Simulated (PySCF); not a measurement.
# Run report: C3H3F2NO, NMR shielding calculation

C3H3F2NO, computed with GIAO KT3/def2-SVP NMR shielding, non-relativistic, gas phase (PySCF 2.14.0).

The geometry comes from this level: GFN2-xTB. It belongs to a series of runs on one base structure; here: KT3/def2-SVP; aux def2-universal-jkfit. Figures and captions count atoms from 1; the log counts them from 0 in places.

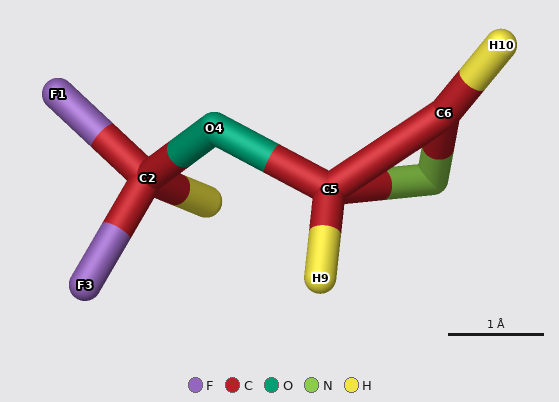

**Figure 1.** The structure (stick view, seen at a tilt; atoms are numbered from 1 in the order of the input). Bond lengths as drawn: C–C 1.45 Å, C–F 1.34 to 1.36 Å, C–H 1.06 to 1.11 Å, C–N 1.25 to 1.48 Å and C–O 1.36 to 1.40 Å.

### The input
```
{"job": {"kind": "nmr", "xc": "KT3", "basis": "def2-SVP", "pop": false, "scf": {"aux": "def2-universal-jkfit"}}, "charge": 0, "multiplicity": 1}
F     -2.024242     0.619782     1.350375
C     -1.394681     0.377293     0.196842
F     -2.301103    -0.233815    -0.609466
O     -0.336105    -0.433979     0.449799
C      0.604135    -0.509203    -0.587829
C      1.985153    -0.205985    -0.279383
N      1.391324     0.710469    -0.897327
H     -1.122725     1.337634    -0.279901
H      0.314464    -1.158043    -1.405880
H      2.892661    -0.499498     0.187401
```

The first line tells a small driver script what to run in PySCF; the rest is the geometry in Å.

Hardware: 1 CPU thread, shared host.

Command:
```bash
OMP_NUM_THREADS=1 python <driver script> task.json out
```

### Output
```
final grid: 95152 points
cycle   1  E = -451.1628852504  dE =  1.219e+00  |g| = 1.029e+00  |ddm| = 3.482e+00
cycle   2  E = -450.7685559376  dE =  3.943e-01  |g| = 1.807e+00  |ddm| = 2.197e+00
cycle   3  E = -451.3414458266  dE = -5.729e-01  |g| = 1.549e-01  |ddm| = 1.473e+00
cycle   4  E = -451.3422701136  dE = -8.243e-04  |g| = 1.441e-01  |ddm| = 2.201e-01
cycle   5  E = -451.3470333529  dE = -4.763e-03  |g| = 2.397e-02  |ddm| = 1.288e-01
cycle   6  E = -451.3471627905  dE = -1.294e-04  |g| = 5.713e-03  |ddm| = 2.590e-02
cycle   7  E = -451.3471673134  dE = -4.523e-06  |g| = 2.898e-03  |ddm| = 6.526e-03
cycle   8  E = -451.3471689510  dE = -1.638e-06  |g| = 1.849e-04  |ddm| = 2.735e-03
cycle   9  E = -451.3471689554  dE = -4.464e-09  |g| = 1.216e-04  |ddm| = 2.923e-04
cycle  10  E = -451.3471689580  dE = -2.605e-09  |g| = 2.973e-05  |ddm| = 1.183e-04
cycle  11  E = -451.3471689582  dE = -1.401e-10  |g| = 1.239e-05  |ddm| = 4.032e-05
converged SCF energy = -451.3471689582

GIAO shielding tensors (ppm)
atom      isotropic    diamagn.    paramagn.     s11        s22        s33       span
  0 F      286.016     469.524    -183.508    203.825    310.291    343.933    140.109
  1 C       77.089     244.776    -167.687     54.260     86.192     90.816     36.556
  2 F      281.460     471.795    -190.335    212.815    270.181    361.385    148.570
  3 O      202.749     399.815    -197.066    183.355    192.868    232.025     48.670
  4 C      140.628     248.374    -107.747     76.528    108.014    237.341    160.814
  5 C       34.919     260.708    -225.790   -113.026     51.268    166.514    279.540
  6 N      -48.668     317.770    -366.439   -338.546   -112.901    305.442    643.989
  7 H       25.466      30.715      -5.249     22.596     24.729     29.072      6.476
  8 H       27.916      30.589      -2.673     22.425     25.544     35.779     13.355
  9 H       21.686      32.026     -10.340     15.657     24.195     25.206      9.549
```

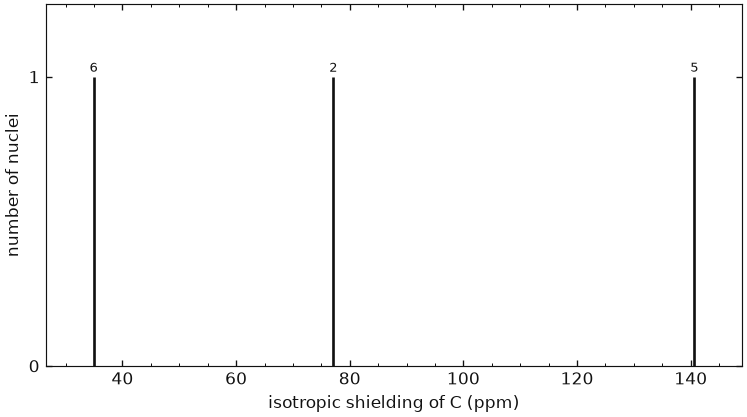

**Figure 2.** Isotropic shieldings of the carbon nuclei in this fixed geometry, labelled by atom number; shielding grows to the right, so chemical shift grows to the left. The least shielded is C6 (34.9 ppm), the most shielded C5 (140.6 ppm).

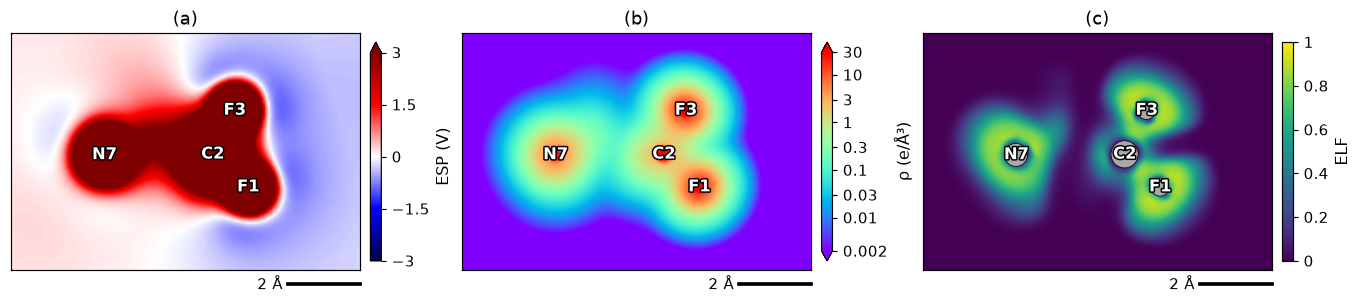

**Figure 3.** (a) molecular electrostatic potential; (b) electron density; (c) electron localisation function on the plane of atoms F1, C2 and F3. Grey discs, where drawn, cover atomic cores.

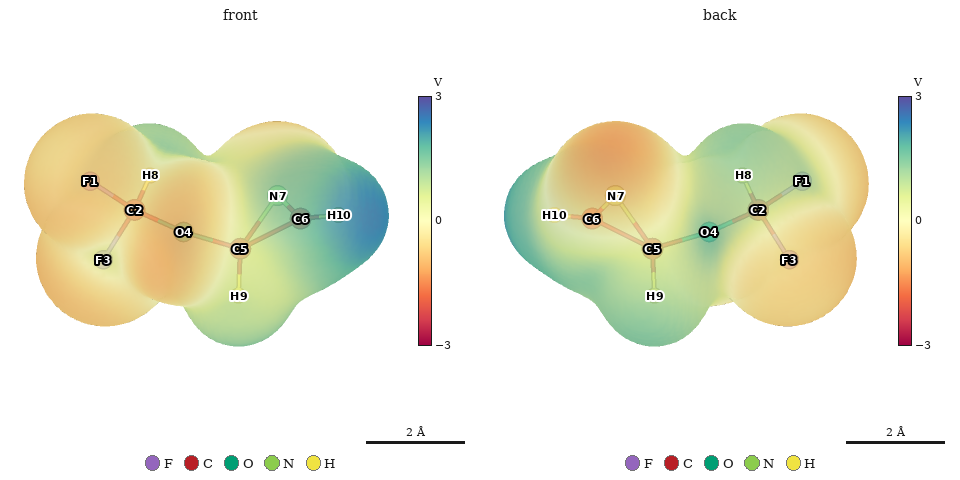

**Figure 4.** The molecular electrostatic potential painted on the density surface at 0.004 e/bohr³, seen at a tilt and from behind; red is negative and blue positive.

### Results in brief

```tsv
quantity	value
outcome	converged
total energy	−451.347169 hartree
HOMO	−6.89 eV
LUMO	−2.23 eV
dipole moment	2.92 D
isotropic shielding, F	281.5 to 286.0 ppm
isotropic shielding, C	34.9 to 140.6 ppm
isotropic shielding, O	202.7 ppm
isotropic shielding, N	−48.7 ppm
isotropic shielding, H	21.7 to 27.9 ppm
wall time	12 s
peak memory	0.46 GiB
```

### Notes

Settings chosen away from the usual ones: KT3/def2-SVP; aux def2-universal-jkfit.

Hardware used: one thread of Intel Xeon Platinum 8488C. The machine was shared with other jobs.
